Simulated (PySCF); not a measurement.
# C6O6W: NMR shieldings

What do calculations give for the NMR shieldings of C6O6W (`[O+]#[C-]->[W](<-[C-]#[O+])(<-[C-]#[O+])(<-[C-]#[O+])(<-[C-]#[O+])<-[C-]#[O+]`)?

Programs: PySCF 2.14.0, with routines of our own; each step states its level. All values are computed. Atoms count from 0.

## (1) The starting structure

13 atoms, charge 0, multiplicity 1; geometry from: GFN2-xTB.

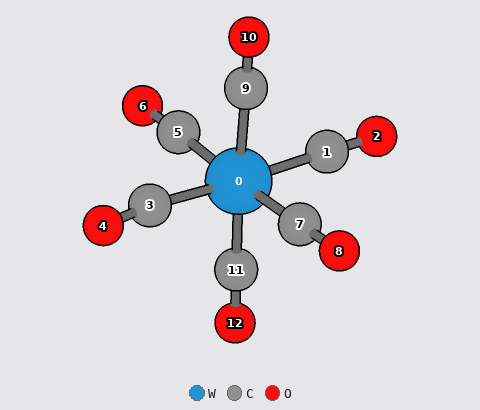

The starting geometry (tungsten blue, carbon grey, oxygen red); sticks join atoms by distance alone.

## (2) Relaxing the molecule at PBE0-D3(BJ)/def2-SVP

What the job is given:

```
{"job": {"xc": "PBE0", "basis": "def2-SVP", "d3": "d3bj", "grid": 1, "maxiter": 30, "shake": 0.03, "kind": "geom"}, "charge": 0, "multiplicity": 1}
W      0.061730    -0.077160     0.012250
C     -0.027310    -0.016710     2.003520
O     -0.078710    -0.011510     3.120960
C      0.109490     0.010360    -2.021220
O      0.007440    -0.012110    -3.178930
C      1.999270     0.022910    -0.001240
O      3.176500     0.007520     0.008260
C     -1.963570     0.007180    -0.022930
O     -3.152110     0.001310     0.046090
C     -0.017730     2.002610     0.033030
O     -0.043900     3.137830     0.032020
C      0.028220    -2.007730     0.018730
O     -0.068680    -3.116640    -0.028340
```

Launch:

```console
$ OMP_NUM_THREADS=2 python heavy_run.py task.json out
```

This one command runs all jobs of the session in turn.

Log:

```text
step   0  E = -745.93020261  max force = 0.122604
step   1  E = -745.96340864  max force = 0.025548
step   2  E = -745.96498391  max force = 0.011963
step   3  E = -745.96556851  max force = 0.006099
step   4  E = -745.96576063  max force = 0.002925
step   5  E = -745.96579868  max force = 0.000568
step   6  E = -745.96581711  max force = 0.000522
step   7  E = -745.96581877  max force = 0.000371
optimisation converged
```

Run time: 87 s. Hardware: 2 threads of Intel Xeon 6975P-C, shared host; peak memory 1.1 GiB.

Step by step:

```csv
step,energy from step 0 (eV),largest force component (eV/Å)
0,0.0000,6.3046
1,-0.9036,1.3137
2,-0.9464,0.6152
3,-0.9624,0.3136
4,-0.9676,0.1504
5,-0.9686,0.0292
6,-0.9691,0.0268
7,-0.9692,0.0191
```

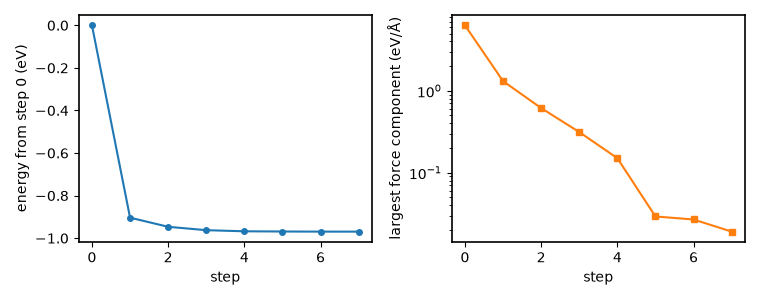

Energy and force, step by step.

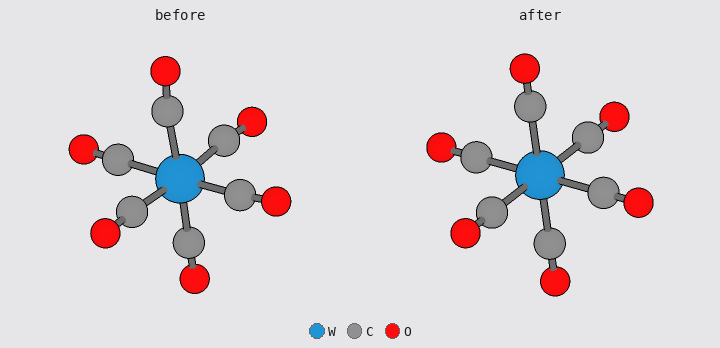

The geometry before (left) and after (right).

Close pairs (by a distance rule), those that changed most:

```csv
bond,before (Å),after (Å),change (Å)
W0–C11,1.931,2.073,+0.142
W0–C5,1.940,2.073,+0.132
W0–C1,1.994,2.072,+0.078
C7–O8,1.191,1.142,-0.049
W0–C7,2.027,2.072,+0.045
W0–C3,2.036,2.072,+0.036
C5–O6,1.177,1.142,-0.036
C11–O12,1.114,1.142,+0.028
```

The next job starts from the end point, and lists it.

```csv
at the end point,value
point group (found at 0.08 Å tolerance),Oh
"rotational constants (GHz, main isotopes)","0.583, 0.583, 0.582"
dipole moment (D),0.01
```

## (3) NMR shieldings: PBE/pcJ-1 W:dyall-v2z, spin-free

What the job is given:

```
{"job": {"xc": "PBE", "basis": {"default": "pcJ-1", "W": "dyall-v2z"}, "rel": "sf", "two": true, "kind": "hnmr"}, "charge": 0, "multiplicity": 1}
W      0.002886    -0.004240     0.001798
C     -0.016068    -0.014990     2.074133
O     -0.030390    -0.020943     3.215880
C      0.019645     0.007528    -2.070307
O      0.029496     0.015171    -3.212109
C      2.075405     0.002040     0.020269
O      3.217176     0.005275     0.031181
C     -2.069214    -0.009733    -0.017756
O     -3.210976    -0.013925    -0.031129
C      0.002390     2.067756     0.011987
O     -0.000117     3.209638     0.017744
C      0.004301    -2.076989    -0.007702
O      0.006105    -3.218727    -0.011789
```

Level: PBE/pcJ-1 W:dyall-v2z GIAO NMR shielding, X2C without spin-orbit coupling but with the spin-dependent field terms, Gaussian nuclei, gas phase.

Log:

```text
spin-free SCF
coarse grid: 71096 points
cycle   1  E = -16821.8710223164  dE =  2.348e+00  |g| = 3.858e+00  |ddm| = 4.179e+00
cycle   2  E = -16780.0805559674  dE =  4.179e+01  |g| = 1.601e+01  |ddm| = 1.690e+01
cycle   3  E = -16822.9133287419  dE = -4.283e+01  |g| = 2.895e+00  |ddm| = 1.543e+01
cycle   4  E = -16822.5330423001  dE =  3.803e-01  |g| = 2.721e+00  |ddm| = 2.078e+00
cycle   5  E = -16823.7773985929  dE = -1.244e+00  |g| = 1.993e-01  |ddm| = 1.233e+00
cycle   6  E = -16823.7691166550  dE =  8.282e-03  |g| = 2.183e-01  |ddm| = 1.361e-01
cycle   7  E = -16823.7788002945  dE = -9.684e-03  |g| = 5.442e-02  |ddm| = 2.115e-01
cycle   8  E = -16823.7792688184  dE = -4.685e-04  |g| = 2.888e-02  |ddm| = 5.916e-02
cycle   9  E = -16823.7794417265  dE = -1.729e-04  |g| = 9.742e-03  |ddm| = 2.531e-02
cycle  10  E = -16823.7794645575  dE = -2.283e-05  |g| = 2.137e-03  |ddm| = 8.888e-03
cycle  11  E = -16823.7794654308  dE = -8.733e-07  |g| = 9.501e-04  |ddm| = 1.935e-03
final grid: 150088 points
cycle  12  E = -16823.7801734294  dE = -9.180e-05  |g| = 6.724e-02  |ddm| = 4.650e-03
cycle  13  E = -16823.7801500023  dE =  2.343e-05  |g| = 1.021e-02  |ddm| = 8.985e-03
cycle  14  E = -16823.7798807616  dE =  2.692e-04  |g| = 3.505e-02  |ddm| = 3.102e-02
cycle  15  E = -16823.7801702901  dE = -2.895e-04  |g| = 5.802e-03  |ddm| = 2.499e-02
cycle  16  E = -16823.7801756036  dE = -5.313e-06  |g| = 5.400e-04  |ddm| = 3.662e-03
cycle  17  E = -16823.7801756637  dE = -6.017e-08  |g| = 1.360e-04  |ddm| = 4.233e-04
cycle  18  E = -16823.7801756675  dE = -3.758e-09  |g| = 2.127e-05  |ddm| = 9.335e-05
converged SCF energy = -16823.7801756675
two-component SCF
cycle   1  E = -16823.7801756674  dE = -1.682e+04  |FDS-SDF| = 2.127e-05
cycle   2  E = -16823.7801756663  dE =  1.095e-09  |FDS-SDF| = 7.457e-05
converged, E = -16823.7801756663

Field gradients (au) and densities at the nuclei (bohr^-3)
atom        Vxx        Vyy        Vzz        centre      nuclear mean
  0 W     -0.0017    -0.0049     0.0065    1423132.850    1319060.902
  1 C      0.3240     0.3245    -0.6484        126.907        126.905
  2 O      0.1226     0.1237    -0.2463        312.108        312.097
  3 C      0.3239     0.3244    -0.6483        126.907        126.905
  4 O      0.1225     0.1236    -0.2461        312.107        312.097
  5 C      0.3242     0.3243    -0.6485        126.907        126.905
  6 O      0.1231     0.1234    -0.2465        312.108        312.097
  7 C      0.3241     0.3242    -0.6483        126.907        126.905
  8 O      0.1229     0.1232    -0.2462        312.107        312.097
  9 C      0.3241     0.3242    -0.6482        126.907        126.905
 10 O      0.1228     0.1231    -0.2458        312.107        312.097
 11 C      0.3242     0.3244    -0.6486        126.907        126.905
 12 O      0.1233     0.1236    -0.2470        312.108        312.097
without picture change
  0 W                            0.0113                   3653644.701

Core orbital energies (eV)
atom   shell        mean    spread
  0 W  1s       -69256.111   0.000
  0 W  2s       -11951.653   0.000
  0 W  3s        -2752.437   0.000
  0 W  4s         -567.067   0.000
  0 W  5s          -77.990   0.000
  0 W  6s          -18.298   0.000
  0 W  2p1/2    -10488.708   0.000
  0 W  2p3/2    -10488.708   0.000
  0 W  3p1/2     -2316.742   0.000
  0 W  3p3/2     -2316.742   0.000
  0 W  4p1/2      -423.355   0.000
  0 W  4p3/2      -423.355   0.000
  0 W  5p1/2       -42.773   0.000
  0 W  5p3/2       -42.770   0.002
  0 W  3d3/2     -1798.523   0.000
  0 W  3d5/2     -1798.510   0.000
  0 W  4d3/2      -236.940   0.000
  0 W  4d5/2      -236.877   0.000
  0 W  4f5/2       -32.349   0.000
  0 W  4f7/2       -32.287   0.051

vertical triplet (scalar unrestricted SCF): 3.336 eV

Shielding tensors (ppm)
atom      isotropic    diamagn.    paramagn.     s11        s22        s33       span
  0 W      8420.51     7735.35      685.16    8418.58    8420.51    8422.43       3.85
  1 C       -20.44      251.73     -272.17    -165.60    -165.59     269.86     435.46
  2 O       -72.55      400.89     -473.45    -285.59    -285.30     353.23     638.82
  3 C       -20.44      251.74     -272.18    -165.60    -165.59     269.86     435.47
  4 O       -72.52      400.90     -473.42    -285.54    -285.25     353.24     638.78
  5 C       -20.45      251.72     -272.17    -165.60    -165.59     269.85     435.45
  6 O       -72.59      400.89     -473.47    -285.50    -285.44     353.19     638.69
  7 C       -20.43      251.74     -272.18    -165.59    -165.58     269.88     435.47
  8 O       -72.47      400.91     -473.38    -285.39    -285.33     353.30     638.69
  9 C       -20.45      251.74     -272.19    -165.61    -165.60     269.87     435.48
 10 O       -72.50      400.90     -473.41    -285.42    -285.34     353.26     638.67
 11 C       -20.42      251.72     -272.15    -165.56    -165.56     269.85     435.41
 12 O       -72.53      400.89     -473.42    -285.45    -285.37     353.23     638.68
```

Run time: 2.8 min. Hardware: 2 threads of Intel Xeon 6975P-C, shared host; peak memory 3.6 GiB.

Orbitals, density, ELF and potential are computed afterwards from the orbital file.

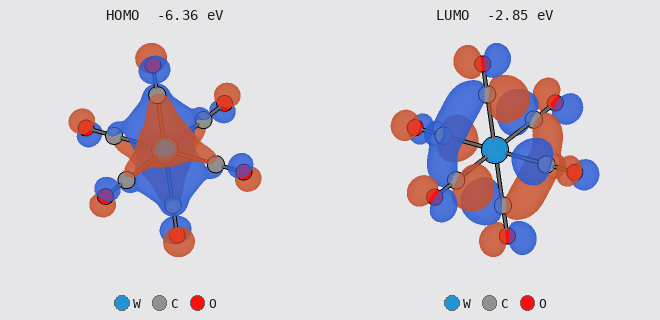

PBE/dyall-v2z+pcJ-1 orbitals near the gap, drawn at the value that encloses 70 % of each; the two colours are the two signs.

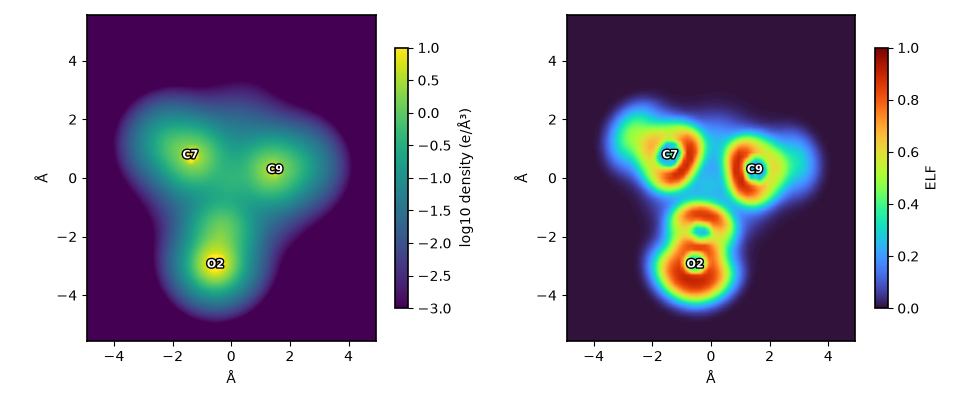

Density (left) and ELF (right) in a plane through or near 3 of the atoms.

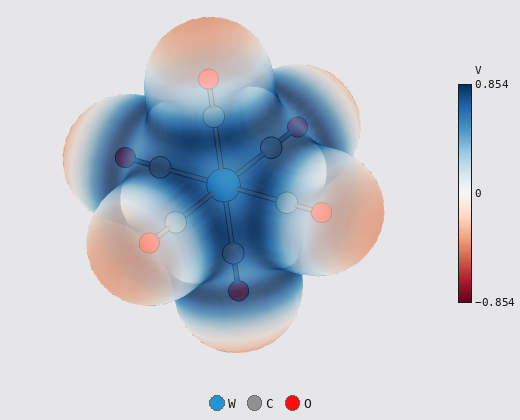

The potential that a unit positive charge feels on the 0.002 e/bohr³ surface, from -0.34 V near O6 to 0.85 V near C5.

## (4) NMR shieldings: PBE/pcJ-1 W:dyall-v2z, non-relativistic

Settings changed since step 3:

```diff
@@ -1,2 +1,2 @@
-{"job": {"xc": "PBE", "basis": {"default": "pcJ-1", "W": "dyall-v2z"}, "rel": "sf", "two": true, "kind": "hnmr"}, "charge": 0, "multiplicity": 1}
+{"job": {"xc": "PBE", "basis": {"default": "pcJ-1", "W": "dyall-v2z"}, "rel": "nr", "kind": "hnmr"}, "charge": 0, "multiplicity": 1}
 W      0.002886    -0.004240     0.001798
```

With the program's defaults for keys left out, this is: PBE/pcJ-1 W:dyall-v2z GIAO NMR shielding, non-relativistic, Gaussian nuclei, gas phase.

Log:

```text
non-relativistic SCF
coarse grid: 71096 points
cycle   1  E = -15965.3586784721  dE = -2.110e+03  |g| = 3.118e+01  |ddm| = 7.760e+00
cycle   2  E = -15912.2127976441  dE =  5.315e+01  |g| = 2.550e+01  |ddm| = 2.032e+01
cycle   3  E = -15603.4712898648  dE =  3.087e+02  |g| = 3.890e+01  |ddm| = 1.027e+02
cycle   4  E = -15960.3371228174  dE = -3.569e+02  |g| = 1.117e+01  |ddm| = 1.041e+02
cycle   5  E = -15929.1510499620  dE =  3.119e+01  |g| = 1.302e+01  |ddm| = 1.425e+01
cycle   6  E = -15964.5945218429  dE = -3.544e+01  |g| = 4.770e+00  |ddm| = 1.328e+01
cycle   7  E = -15968.6014773930  dE = -4.007e+00  |g| = 2.965e+00  |ddm| = 7.933e+00
cycle   8  E = -15969.8014600421  dE = -1.200e+00  |g| = 1.971e+00  |ddm| = 3.532e+00
cycle   9  E = -15970.3432965619  dE = -5.418e-01  |g| = 7.241e-01  |ddm| = 1.738e+00
cycle  10  E = -15970.3466123497  dE = -3.316e-03  |g| = 7.507e-01  |ddm| = 8.682e-01
cycle  11  E = -15970.4600222577  dE = -1.134e-01  |g| = 2.668e-01  |ddm| = 4.609e-01
cycle  12  E = -15970.4714278034  dE = -1.141e-02  |g| = 1.139e-01  |ddm| = 1.904e-01
cycle  13  E = -15970.4733962662  dE = -1.968e-03  |g| = 5.568e-02  |ddm| = 6.877e-02
cycle  14  E = -15970.4738816476  dE = -4.854e-04  |g| = 1.746e-02  |ddm| = 2.654e-02
cycle  15  E = -15970.4739523346  dE = -7.069e-05  |g| = 3.153e-03  |ddm| = 1.535e-02
cycle  16  E = -15970.4739548356  dE = -2.501e-06  |g| = 1.298e-03  |ddm| = 3.796e-03
final grid: 150088 points
cycle  17  E = -15970.4737223381  dE =  1.426e-06  |g| = 4.809e-03  |ddm| = 4.937e-03
cycle  18  E = -15970.4737041838  dE =  1.815e-05  |g| = 9.689e-03  |ddm| = 8.745e-03
cycle  19  E = -15970.4737233277  dE = -1.914e-05  |g| = 2.560e-03  |ddm| = 7.833e-03
cycle  20  E = -15970.4737237859  dE = -4.582e-07  |g| = 1.900e-03  |ddm| = 2.644e-03
cycle  21  E = -15970.4737245021  dE = -7.161e-07  |g| = 1.119e-03  |ddm| = 2.027e-03
cycle  22  E = -15970.4737246390  dE = -1.369e-07  |g| = 2.722e-04  |ddm| = 6.782e-04
cycle  23  E = -15970.4737246551  dE = -1.611e-08  |g| = 1.136e-05  |ddm| = 1.783e-04
cycle  24  E = -15970.4737246552  dE = -5.093e-11  |g| = 3.612e-06  |ddm| = 1.072e-05
converged SCF energy = -15970.4737246552
check of the scalar solution
cycle   1  E = -15970.4737246551  dE = -1.597e+04  |FDS-SDF| = 3.612e-06
cycle   2  E = -15970.4737246550  dE =  7.640e-11  |FDS-SDF| = 1.499e-05
converged, E = -15970.4737246550

Field gradients (au) and densities at the nuclei (bohr^-3)
atom        Vxx        Vyy        Vzz        centre      nuclear mean
  0 W     -0.0012    -0.0032     0.0044     286058.943     284420.967
  1 C      0.3354     0.3358    -0.6712        126.370        126.367
  2 O      0.1411     0.1421    -0.2831        309.511        309.498
  3 C      0.3353     0.3358    -0.6711        126.370        126.367
  4 O      0.1409     0.1419    -0.2829        309.511        309.498
  5 C      0.3356     0.3357    -0.6713        126.370        126.367
  6 O      0.1415     0.1418    -0.2833        309.511        309.498
  7 C      0.3355     0.3356    -0.6711        126.370        126.367
  8 O      0.1413     0.1416    -0.2829        309.511        309.498
  9 C      0.3355     0.3356    -0.6710        126.370        126.367
 10 O      0.1412     0.1414    -0.2826        309.511        309.498
 11 C      0.3357     0.3358    -0.6714        126.370        126.368
 12 O      0.1417     0.1420    -0.2838        309.511        309.498

Core orbital energies (eV)
atom   shell        mean    spread
  0 W  1s       -63743.198   0.000
  0 W  2s       -10475.745   0.000
  0 W  3s        -2390.087   0.000
  0 W  4s         -476.897   0.000
  0 W  5s          -63.002   0.000
  0 W  2p       -10041.700   0.000
  0 W  3p        -2188.799   0.000
  0 W  4p         -392.771   0.001
  0 W  5p          -39.039   0.004
  0 W  3d        -1813.357   0.013
  0 W  4d         -239.449   0.073
  0 W  4f          -39.621   0.105

Shielding tensors (ppm)
atom      isotropic    diamagn.    paramagn.     s11        s22        s33       span
  0 W      4129.71     8746.26    -4616.56    4128.10    4129.70    4131.31       3.21
  1 C       -23.88      253.47     -277.35    -171.73    -171.73     271.83     443.56
  2 O       -82.95      403.25     -486.20    -303.75    -303.47     358.38     662.13
  3 C       -23.88      253.48     -277.36    -171.74    -171.73     271.83     443.57
  4 O       -82.92      403.26     -486.18    -303.71    -303.43     358.38     662.10
  5 C       -23.88      253.47     -277.34    -171.73    -171.72     271.82     443.55
  6 O       -82.97      403.24     -486.22    -303.66    -303.60     358.34     662.00
  7 C       -23.87      253.48     -277.35    -171.73    -171.72     271.84     443.57
  8 O       -82.88      403.26     -486.14    -303.57    -303.50     358.43     662.00
  9 C       -23.89      253.48     -277.37    -171.75    -171.75     271.84     443.59
 10 O       -82.91      403.26     -486.17    -303.61    -303.53     358.40     662.01
 11 C       -23.85      253.47     -277.32    -171.69    -171.69     271.82     443.51
 12 O       -82.91      403.25     -486.16    -303.60    -303.52     358.37     661.97
```

Wall time 52 s (2 threads of Intel Xeon 6975P-C, shared host); peak memory 2.9 GiB.

## (5) NMR shieldings: GIAO PBE/pcJ-1 W:def2-TZVP, core potentials from Rb on, else non-relativistic

Settings changed since step 4:

```diff
@@ -1,2 +1,2 @@
-{"job": {"xc": "PBE", "basis": {"default": "pcJ-1", "W": "dyall-v2z"}, "rel": "nr", "kind": "hnmr"}, "charge": 0, "multiplicity": 1}
+{"job": {"xc": "PBE", "basis": {"default": "pcJ-1", "W": "def2-TZVP"}, "rel": "ecp", "pop": false, "kind": "hnmr"}, "charge": 0, "multiplicity": 1}
 W      0.002886    -0.004240     0.001798
```

With the program's defaults for keys left out, this is: GIAO PBE/pcJ-1 W:def2-TZVP NMR shielding, scalar-relativistic core potentials on the heavy atoms, no spin-orbit coupling, gas phase.

Log:

```text
coarse grid: 71096 points
cycle   1  E = -746.4236960436  dE = -1.910e+01  |g| = 1.082e+00  |ddm| = 9.011e+00
cycle   2  E = -744.7779849716  dE =  1.646e+00  |g| = 3.260e+00  |ddm| = 1.865e+00
cycle   3  E = -746.4206746677  dE = -1.643e+00  |g| = 8.598e-01  |ddm| = 1.792e+00
cycle   4  E = -746.5667218380  dE = -1.460e-01  |g| = 4.437e-01  |ddm| = 8.720e-01
cycle   5  E = -746.6113321502  dE = -4.461e-02  |g| = 7.577e-02  |ddm| = 2.844e-01
cycle   6  E = -746.6124409193  dE = -1.109e-03  |g| = 1.843e-02  |ddm| = 3.704e-02
cycle   7  E = -746.6125149063  dE = -7.399e-05  |g| = 1.789e-03  |ddm| = 1.100e-02
cycle   8  E = -746.6125152553  dE = -3.490e-07  |g| = 1.184e-03  |ddm| = 1.470e-03
final grid: 150088 points
cycle   9  E = -746.6123741973  dE =  2.858e-06  |g| = 3.817e-03  |ddm| = 7.357e-03
cycle  10  E = -746.6123387557  dE =  3.544e-05  |g| = 1.242e-02  |ddm| = 1.152e-02
cycle  11  E = -746.6123776844  dE = -3.893e-05  |g| = 6.756e-04  |ddm| = 9.143e-03
cycle  12  E = -746.6123777884  dE = -1.041e-07  |g| = 6.942e-05  |ddm| = 4.743e-04
cycle  13  E = -746.6123777894  dE = -9.802e-10  |g| = 1.974e-05  |ddm| = 5.747e-05
converged SCF energy = -746.6123777894

GIAO shielding tensors (ppm)
atom      isotropic    diamagn.    paramagn.     s11        s22        s33       span
  0 W          nan         nan         nan        nan        nan        nan        nan
  1 C      -21.696     257.158    -278.854   -165.164   -165.149    265.226    430.390
  2 O      -75.419     402.786    -478.206   -287.341   -287.057    348.139    635.480
  3 C      -21.692     257.166    -278.858   -165.162   -165.145    265.230    430.392
  4 O      -75.304     402.794    -478.097   -287.172   -286.888    348.148    635.320
  5 C      -21.694     257.154    -278.848   -165.155   -165.143    265.217    430.372
  6 O      -75.479     402.782    -478.261   -287.273   -287.213    348.048    635.321
  7 C      -21.680     257.171    -278.851   -165.154   -165.126    265.240    430.394
  8 O      -75.293     402.798    -478.091   -287.070   -286.971    348.160    635.230
  9 C      -21.696     257.170    -278.866   -165.163   -165.159    265.236    430.399
 10 O      -75.436     402.798    -478.233   -287.227   -287.154    348.075    635.302
 11 C      -21.663     257.156    -278.819   -165.108   -165.103    265.223    430.332
 12 O      -75.372     402.782    -478.154   -287.120   -287.043    348.047    635.167
```

Run time: 39 s. Hardware: 2 threads of Intel Xeon 6975P-C, shared host; peak memory 2.6 GiB.

An atom whose core is replaced by a potential has no meaningful shielding, so its row holds no numbers.

## (6) Shieldings side by side

```csv
run,W0,O10,O8,O4,O2,O6,O12,time
"step 3, PBE/pcJ-1 W:dyall-v2z, spin-free with spin-dependent field terms",8420.5,-72.5,-72.5,-72.5,-72.6,-72.6,-72.5,2.8 min
"step 4, PBE/pcJ-1 W:dyall-v2z, non-relativistic",4129.7,-82.9,-82.9,-82.9,-82.9,-83.0,-82.9,52 s
"step 5, GIAO PBE/pcJ-1 W:def2-TZVP, core potentials from Rb on, else non-relativistic",–,-75.4,-75.3,-75.3,-75.4,-75.5,-75.4,39 s
```

## (7) Summary of results

| quantity | value |
| --- | --- |
| point group | Oh |
| rotational constants (main isotopes) | 0.58, 0.58, 0.58 GHz |
| shieldings (step 3, PBE/pcJ-1 W:dyall-v2z, spin-free with spin-dependent field terms) | W0 8420.5, C1 -20.4, O2 -72.6, C3 -20.4, O4 -72.5, C5 -20.4, O6 -72.6, C7 -20.4, O8 -72.5, C9 -20.4, O10 -72.5, C11 -20.4, O12 -72.5 ppm |
| surface potential, least and greatest | -0.34 V and 0.85 V |
| shieldings (step 4, PBE/pcJ-1 W:dyall-v2z, non-relativistic) | W0 4129.7, C1 -23.9, O2 -82.9, C3 -23.9, O4 -82.9, C5 -23.9, O6 -83.0, C7 -23.9, O8 -82.9, C9 -23.9, O10 -82.9, C11 -23.9, O12 -82.9 ppm |
| shieldings (step 5, GIAO PBE/pcJ-1 W:def2-TZVP, core potentials from Rb on, else non-relativistic) | C1 -21.7, O2 -75.4, C3 -21.7, O4 -75.3, C5 -21.7, O6 -75.5, C7 -21.7, O8 -75.3, C9 -21.7, O10 -75.4, C11 -21.7, O12 -75.4 ppm |

**Reading.** The start was shaken at random, so part of the energy gained undoes that. The optimisation took 7 steps and gained 0.969 eV; among the close pairs (by a distance rule), W0–C11 changed most, from 1.931 to 2.073 Å. The steps not marked spin–orbit leave spin-orbit coupling out. W0 moves most between the runs, by 4291 ppm; the labels say what changes from run to run. No run holds spin-orbit coupling, which is large for shieldings at and beside heavy atoms.
